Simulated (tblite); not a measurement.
# Geometry relaxation, with input and output: C3H2N2 (part 1 of 2)

The run: geometry relaxation of C3H2N2 (malononitrile), SMILES N#CCC#N. Method and program: GFN1-xTB, R-SCC (tblite 0.8.0).

The geometry comes from this level: GFN2-xTB.

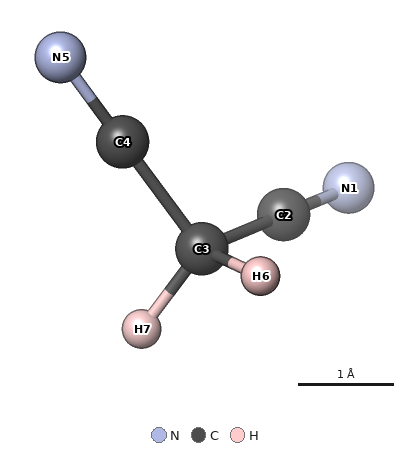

Figure 1. The structure as given in the input (ball-and-stick view, seen at a tilt; atoms are numbered from 1 in the order of the input).

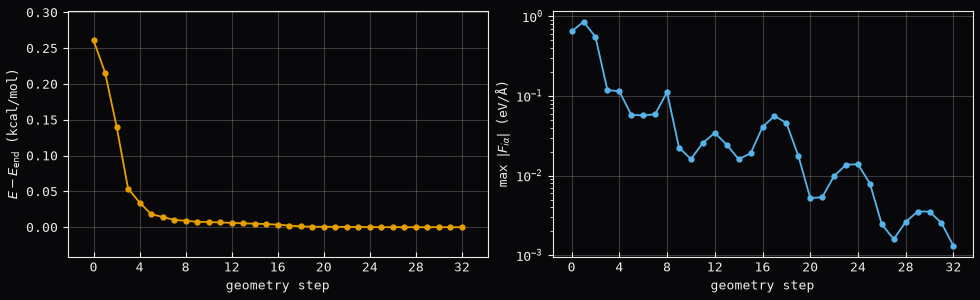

Figure 2. Progress of the relaxation, step by step (steps are counted from 0).

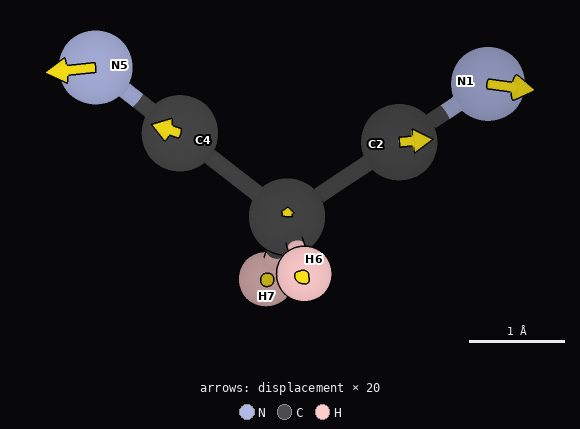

Figure 3. The starting structure with the displacements as yellow arrows, magnified 20 times (ball-and-stick view, seen at a tilt). The two geometries are laid on each other by the best rigid fit. The energy falls by 0.26 kcal/mol in 32 geometry steps. Largest force component: 0.65 eV/Å at the start, 0.0013 eV/Å at the end. The atom that moves furthest after the best rigid fit is N5 (0.028 Å). Largest moves by element: N 0.028 Å, C 0.019 Å, H 0.008 Å. Among the contacts that change: C2–C3 1.447 → 1.460 Å, C4–N5 1.141 → 1.146 Å. (Atoms are counted from 1 in the order of the input.)

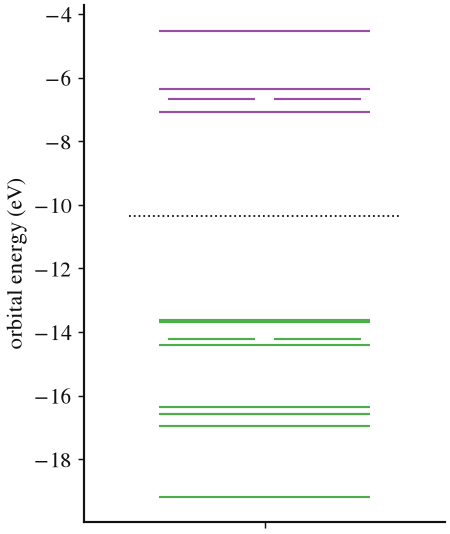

Figure 4. Orbital energies near the frontier; the dotted line parts filled from empty levels, and levels within 0.02 eV of each other stand side by side. Highest filled −13.61 eV, lowest empty −7.08 eV, 6.53 eV apart.

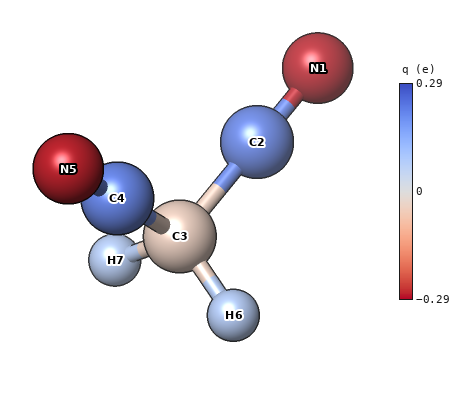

Figure 5. Mulliken charges, as the colour of each atom (ball-and-stick view, seen at a tilt; atoms are numbered from 1 in the order of the input). By element: N −0.27, C −0.05 to +0.21 and H +0.08 e.

These pictures come from the run below.

The input (xtb_job.py):
```python
# GFN1-xTB geometry optimisation
import json
import numpy as np
from tblite.interface import Calculator
from tblite.interface import symbols_to_numbers
from scipy.optimize import minimize

symbols = list(map(str, np.loadtxt("start.xyz", skiprows=2, usecols=0, dtype=str, ndmin=1)))
numbers = np.array(symbols_to_numbers(symbols))
positions = np.loadtxt("start.xyz", skiprows=2, usecols=(1, 2, 3), ndmin=2) / 0.529177210903

tb = Calculator("GFN1-xTB", numbers, positions, charge=0, uhf=0)
tb.set("verbosity", 0)
tb.set("accuracy", 0.01)
last, frames, energies, grads = [None], [], [], []

def fun(x):
    tb.update(x.reshape(-1, 3))
    last[0] = tb.singlepoint(last[0])
    return float(last[0].get('energy')), last[0].get('gradient').ravel()

def show(x):
    e, g = fun(x)
    frames.append(x.reshape(-1, 3).tolist())
    energies.append(e)
    grads.append(g.reshape(-1, 3).tolist())
    print(f"{len(energies) - 1:4d} {e:16.9f} {np.abs(g).max():12.3e} {np.linalg.norm(g):12.3e}")

print("step      energy/Eh       max grad     grad norm")
show(positions.ravel())
opt = minimize(fun, positions.ravel(), jac=True, method="BFGS", callback=show, options={"gtol": 3e-05, "maxiter": 500})
print("converged:", opt.success, "-", opt.message)
fun(opt.x)
result = last[0]
final = opt.x.reshape(-1, 3)
print("final geometry (angstrom)")
for s, p in zip(symbols, final * 0.529177210903):
    print(f"{s:<2} {p[0]:12.6f} {p[1]:12.6f} {p[2]:12.6f}")
print(f"Energy: {result.get('energy'):.8f} Eh")
eps = np.atleast_2d(result.get("orbital-energies")) * 27.211386
occ = np.atleast_2d(result.get("orbital-occupations"))
filled = occ.sum(axis=0) if eps.shape[0] == 1 else occ[0]
homo = np.nonzero(filled > 0.5)[0].max()
print(f"HOMO {eps[0, homo]:.4f} eV")
if homo + 1 < eps.shape[1]:
    print(f"LUMO {eps[0, homo + 1]:.4f} eV, gap {eps[0, homo + 1] - eps[0, homo]:.4f} eV")
mu = result.get("dipole") * 2.541746
print(f"dipole: {np.linalg.norm(mu):.4f} D, components " + " ".join(f"{c:.4f}" for c in mu))
q = result.get("charges")
print("Charges:", " ".join(f"{s}{i + 1}={c:+.4f}" for i, (s, c) in enumerate(zip(symbols, q))))
out = {k: np.asarray(result.get(k)).tolist() for k in ("energy", "gradient", "charges", "dipole", "orbital-energies", "orbital-occupations")}
out.update(symbols=symbols, positions=(positions * 0.529177210903).tolist(), final=final.tolist(), frames=frames, step_energies=energies, grads=grads, success=bool(opt.success))
json.dump(out, open("results.json", "w"))
```

File start.xyz:
```
7
malononitrile
N     -0.543100    -2.201470     0.601780
C     -0.382360    -1.080850     0.460540
C     -0.174340     0.341150     0.289800
C      0.632360     0.585650    -0.886820
N      1.271200     0.775510    -1.812860
H      0.339450     0.740330     1.171430
H     -1.143210     0.839670     0.176120
```

Launch command:
```bash
python xtb_job.py
```

The program's output:
```
step      energy/Eh       max grad     grad norm
   0    -13.715915492    1.256e-02    1.992e-02
   1    -13.715987206    1.666e-02    2.726e-02
   2    -13.716107181    1.073e-02    1.724e-02
   3    -13.716245456    2.309e-03    5.327e-03
   4    -13.716276238    2.225e-03    5.173e-03
   5    -13.716302107    1.127e-03    2.792e-03
   6    -13.716308379    1.108e-03    1.908e-03
   7    -13.716314908    1.147e-03    2.375e-03
   8    -13.716316945    2.179e-03    3.047e-03
   9    -13.716319139    4.376e-04    9.097e-04
  10    -13.716319759    3.131e-04    6.404e-04
  11    -13.716320615    5.009e-04    9.933e-04
  12    -13.716321630    6.690e-04    1.245e-03
  13    -13.716322633    4.745e-04    9.987e-04
  14    -13.716323362    3.126e-04    6.608e-04
  15    -13.716324197    3.703e-04    9.107e-04
  16    -13.716325522    7.919e-04    1.553e-03
  17    -13.716327524    1.092e-03    2.025e-03
  18    -13.716329438    8.913e-04    1.639e-03
  19    -13.716330230    3.449e-04    6.661e-04
  20    -13.716330403    1.018e-04    2.025e-04
  21    -13.716330463    1.039e-04    2.551e-04
  22    -13.716330562    1.923e-04    3.830e-04
  23    -13.716330726    2.660e-04    5.022e-04
  24    -13.716330956    2.701e-04    5.126e-04
  25    -13.716331074    1.544e-04    3.118e-04
  26    -13.716331117    4.750e-05    1.050e-04
  27    -13.716331128    3.097e-05    7.495e-05
  28    -13.716331137    5.097e-05    1.021e-04
  29    -13.716331151    6.875e-05    1.302e-04
  30    -13.716331173    6.874e-05    1.359e-04
  31    -13.716331189    4.940e-05    8.897e-05
  32    -13.716331195    2.554e-05    4.003e-05
converged: True - Optimization terminated successfully.
final geometry (angstrom)
N     -0.557991    -2.218758     0.616988
C     -0.387287    -1.095403     0.470902
C     -0.171404     0.337144     0.287239
C      0.642232     0.594158    -0.897835
N      1.280185     0.797953    -1.827285
H      0.332649     0.745052     1.169687
H     -1.138385     0.839845     0.180295
Energy: -13.71633119 Eh
HOMO -13.6131 eV
LUMO -7.0797 eV, gap 6.5334 eV
dipole: 4.0770 D, components -1.4712 2.8944 2.4657
Charges: N1=-0.2728 C2=+0.2134 C3=-0.0459 C4=+0.2134 N5=-0.2729 H6=+0.0824 H7=+0.0824
```

Trajectory as extended XYZ (Å, eV, eV/Å), 33 frames, from step=0 to step=32:
```
7
Properties=species:S:1:pos:R:3:forces:R:3 step=0 energy=-373.22907
N    -0.5431   -2.2015    0.6018   -0.0956  -0.6460   0.0687
C    -0.3824   -1.0809    0.4605   -0.0099   0.1449   0.0495
C    -0.1743    0.3412    0.2898   -0.1346   0.2714   0.2180
C     0.6324    0.5857   -0.8868   -0.0704   0.0345   0.1214
N     1.2712    0.7755   -1.8129    0.3586   0.1089  -0.5290
H     0.3394    0.7403    1.1714   -0.0711   0.0466   0.0024
H    -1.1432    0.8397    0.1761    0.0230   0.0398   0.0690
7
Properties=species:S:1:pos:R:3:forces:R:3 step=1 energy=-373.23103
N    -0.5441   -2.2081    0.6025    0.0559   0.3970  -0.0639
C    -0.3825   -1.0794    0.4611   -0.1603  -0.8567   0.1824
C    -0.1757    0.3439    0.2920   -0.0791   0.1597   0.1299
C     0.6316    0.5860   -0.8856    0.4936   0.2136  -0.6974
N     1.2749    0.7766   -1.8183   -0.2273  -0.0685   0.3211
H     0.3387    0.7408    1.1715   -0.0448   0.0780   0.0601
H    -1.1430    0.8401    0.1768   -0.0380   0.0768   0.0679
7
Properties=species:S:1:pos:R:3:forces:R:3 step=2 energy=-373.23429
N    -0.5442   -2.2087    0.6025    0.0280   0.1997  -0.0391
C    -0.3830   -1.0815    0.4617   -0.1163  -0.5518   0.1433
C    -0.1763    0.3451    0.2930   -0.0288   0.0586   0.0469
C     0.6329    0.5867   -0.8873    0.3217   0.1620  -0.4487
N     1.2752    0.7767   -1.8188   -0.1156  -0.0359   0.1594
H     0.3384    0.7412    1.1716   -0.0356   0.0837   0.0736
H    -1.1430    0.8404    0.1772   -0.0534   0.0838   0.0646
7
Properties=species:S:1:pos:R:3:forces:R:3 step=3 energy=-373.23805
N    -0.5446   -2.2118    0.6025   -0.0191  -0.1188   0.0050
C    -0.3846   -1.0868    0.4642   -0.0271   0.0145   0.0571
C    -0.1771    0.3468    0.2943    0.0518  -0.1044  -0.0857
C     0.6361    0.5893   -0.8916    0.0010   0.0520   0.0123
N     1.2769    0.7772   -1.8214    0.0643   0.0203  -0.0999
H     0.3374    0.7430    1.1731   -0.0341   0.0697   0.0561
H    -1.1440    0.8423    0.1788   -0.0369   0.0667   0.0551
7
Properties=species:S:1:pos:R:3:forces:R:3 step=4 energy=-373.23889
N    -0.5450   -2.2139    0.6026   -0.0208  -0.1144   0.0093
C    -0.3855   -1.0887    0.4656   -0.0088   0.0812   0.0330
C    -0.1769    0.3464    0.2940    0.0509  -0.1021  -0.0831
C     0.6374    0.5907   -0.8931   -0.0402   0.0238   0.0685
N     1.2780    0.7775   -1.8232    0.0633   0.0243  -0.0973
H     0.3366    0.7444    1.1742   -0.0434   0.0474   0.0209
H    -1.1446    0.8436    0.1799   -0.0010   0.0399   0.0487
7
Properties=species:S:1:pos:R:3:forces:R:3 step=5 energy=-373.23960
N    -0.5455   -2.2169    0.6027   -0.0137  -0.0347   0.0082
C    -0.3867   -1.0907    0.4678    0.0034   0.0580   0.0078
C    -0.1762    0.3449    0.2928    0.0238  -0.0472  -0.0361
C     0.6388    0.5927   -0.8947   -0.0258  -0.0006   0.0418
N     1.2796    0.7782   -1.8258    0.0138   0.0177  -0.0233
H     0.3351    0.7464    1.1753   -0.0541   0.0104  -0.0335
H    -1.1451    0.8454    0.1819    0.0527  -0.0035   0.0352
7
Properties=species:S:1:pos:R:3:forces:R:3 step=6 energy=-373.23976
N    -0.5458   -2.2176    0.6028   -0.0083   0.0149   0.0054
C    -0.3870   -1.0910    0.4684    0.0012   0.0021   0.0042
C    -0.1757    0.3440    0.2921    0.0099  -0.0151  -0.0120
C     0.6391    0.5933   -0.8950   -0.0104  -0.0063   0.0173
N     1.2799    0.7784   -1.8263   -0.0012   0.0161  -0.0008
H     0.3340    0.7470    1.1752   -0.0483   0.0013  -0.0406
H    -1.1445    0.8458    0.1828    0.0570  -0.0130   0.0265
7
Properties=species:S:1:pos:R:3:forces:R:3 step=7 energy=-373.23994
N    -0.5462   -2.2180    0.6029   -0.0109   0.0081   0.0101
C    -0.3873   -1.0913    0.4693    0.0068  -0.0047  -0.0072
C    -0.1751    0.3427    0.2910   -0.0083   0.0128   0.0182
C     0.6393    0.5938   -0.8950    0.0405  -0.0034  -0.0590
N     1.2802    0.7790   -1.8269   -0.0410   0.0075   0.0578
H     0.3321    0.7478    1.1744   -0.0275  -0.0042  -0.0308
H    -1.1430    0.8460    0.1842    0.0404  -0.0161   0.0108
7
Properties=species:S:1:pos:R:3:forces:R:3 step=8 energy=-373.24000
N    -0.5466   -2.2184    0.6032    0.0005   0.0915   0.0016
C    -0.3873   -1.0911    0.4696   -0.0058  -0.1120   0.0004
C    -0.1746    0.3419    0.2905   -0.0038   0.0288   0.0132
C     0.6396    0.5939   -0.8953   -0.0130  -0.0229   0.0180
N     1.2800    0.7795   -1.8267    0.0136   0.0240  -0.0210
H     0.3306    0.7481    1.1735   -0.0039  -0.0006  -0.0097
H    -1.1415    0.8459    0.1852    0.0124  -0.0088  -0.0026
7
Properties=species:S:1:pos:R:3:forces:R:3 step=9 energy=-373.24006
N    -0.5467   -2.2180    0.6033   -0.0102   0.0114   0.0103
C    -0.3873   -1.0914    0.4695    0.0052  -0.0225  -0.0074
C    -0.1746    0.3421    0.2906   -0.0017   0.0073   0.0079
C     0.6395    0.5937   -0.8952    0.0124  -0.0121  -0.0184
N     1.2800    0.7798   -1.8267   -0.0085   0.0163   0.0110
H     0.3303    0.7481    1.1732    0.0023   0.0031   0.0007
H    -1.1412    0.8458    0.1853    0.0006  -0.0035  -0.0040
7
Properties=species:S:1:pos:R:3:forces:R:3 step=10 energy=-373.24007
N    -0.5468   -2.2179    0.6035   -0.0123  -0.0093   0.0116
C    -0.3871   -1.0915    0.4693    0.0067   0.0038  -0.0069
C    -0.1747    0.3422    0.2907    0.0027  -0.0042  -0.0001
C     0.6395    0.5934   -0.8952    0.0063  -0.0097  -0.0088
N     1.2799    0.7801   -1.8266   -0.0039   0.0161   0.0042
H     0.3304    0.7481    1.1732    0.0036   0.0046   0.0039
H    -1.1411    0.8457    0.1852   -0.0030  -0.0013  -0.0039
```

Time and hardware: the tblite run behind this (7 atoms in its input) took 1 s on one thread of Arm Neoverse N1. The host was shared with other jobs.
